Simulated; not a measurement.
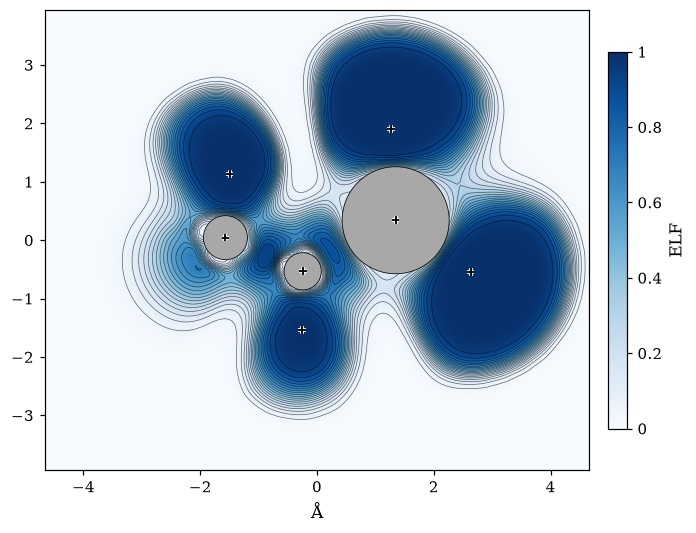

The ELF on a plane through atoms (crosses mark nuclei in the plane; grey discs cover the cores).

The calculation used RKS PBE0-D4/def2-TZVPP.

Candidates:
A. CH₆GaN···H₂
B. CH₄Cl₂Ge
C. H₄SSn···HBr

Which candidate gave the map?

Answer. Candidate A: CH₆GaN···H₂ on the plane of atoms Ga1, N2 and C3, which holds Ga, N, C and H. C–N (1.44 Å): the ELF peaks at about 0.95 between the atoms; a shared electron pair. Ga–N (1.82 Å): the ELF peaks at about 0.85 in the valence shell of N, 0.6 Å from its nucleus, and is about 0.30 at the midpoint.

Time and hardware: 3 timed runs behind this (PBE0-D4/def2-TZVPP; inputs of 8 to 11 atoms) took 2.2 to 3.2 s of wall time each, on 4 threads of Arm Neoverse V1. The hosts were shared, so the times are rough. The program was a development build.
